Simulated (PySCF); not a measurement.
C$_{7}$H$_{11}$FOSi

Input

```
{"job": {"kind": "nmr", "xc": "PBE0", "basis": "pcSseg-1"}, "charge": 0, "multiplicity": 1}
C     -1.505480     0.006356    -1.041369
C     -1.156313    -0.509691     0.128067
C     -1.456053    -1.923800     0.522400
C     -0.416581     0.266184     1.156826
C      0.290946     1.511143     0.823844
C      0.243235     2.751066     0.408786
C      1.116750     0.340116     1.140909
O      1.893988    -0.292894     0.203613
Si     1.800770    -0.595750    -1.372268
F      3.329048    -0.973889    -1.668590
H     -1.288439     1.028335    -1.298074
H     -2.033503    -0.574434    -1.777615
H     -0.528992    -2.448795     0.751054
H     -1.971839    -2.449803    -0.276029
H     -2.079183    -1.944942     1.416389
H     -0.842261     0.178433     2.152538
H      1.142418     3.316501     0.223313
H     -0.694146     3.261341     0.251669
H      1.611275     0.302854     2.108799
H      1.044744    -1.799925    -1.671643
H      1.490694     0.568538    -2.183092
```

Run with:

```sh
OMP_NUM_THREADS=1 python probes_run.py task.json out
```

Geometry: GFN2-xTB.

All numbers below come from PBE0/pcSseg-1, SCF density, gas phase, non-relativistic in PySCF.

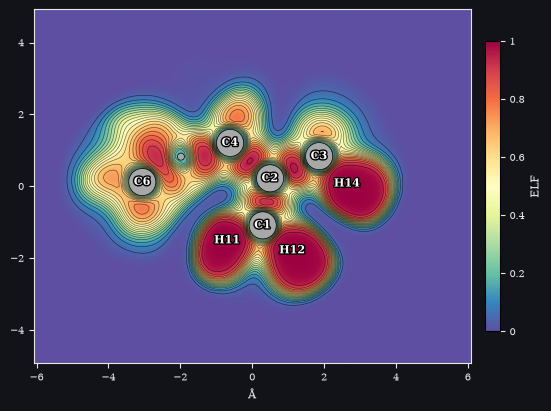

Figure 1. ELF on the plane of atoms C3, C2 and C4. Grey discs cover the atomic cores.

> Read the bonding off the picture.

- The section cuts through C and H sites.
- C–C (1.33 Å): the ELF peaks at about 0.95 between the atoms; a short, multiple covalent bond.
- C–H (1.08 Å): the ELF climbs to about 1 towards the hydrogen, as it does in any bond to H: a covalent bond by its length.
- C–C (1.49 Å): the ELF peaks at about 0.95 between the atoms; a covalent bond.

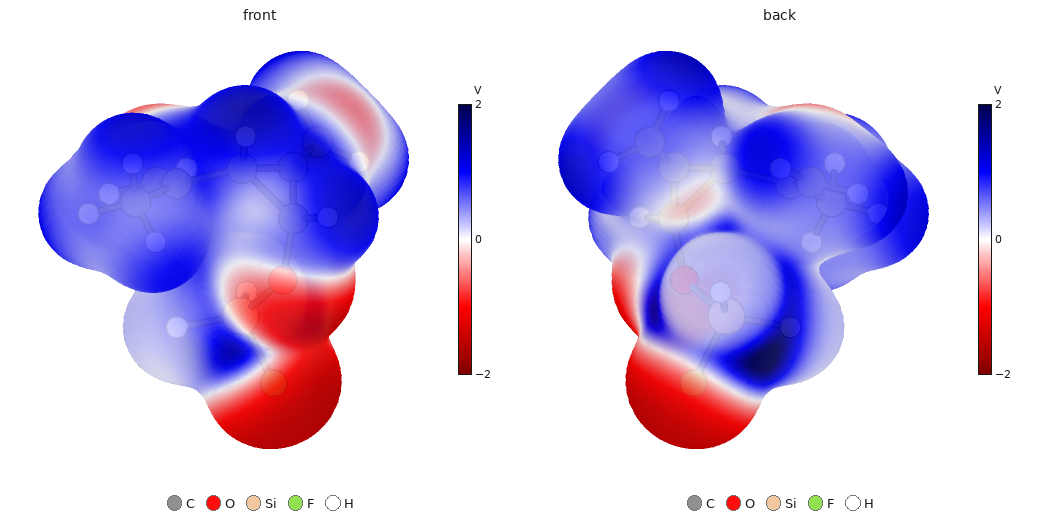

Figure 2. The molecular electrostatic potential painted on the density surface at 0.004 e/bohr³, seen from the front and from behind; the colour scale runs from red (negative) to blue (positive).

> Where is the surface potential most negative and most positive?

The most negative region (about −1.5 V, or −35 kcal/mol for a unit charge) lies over F10, the most positive (about +1.9 V, or +44 kcal/mol for a unit charge) over Si9.

Timing: the PBE0/pcSseg-1 NMR shielding run behind this (21 atoms in its input) took 1.9 min of wall time on one thread of Arm Neoverse N1, with a peak memory of 1.1 GiB. The host was shared with other jobs, which can slow a run.
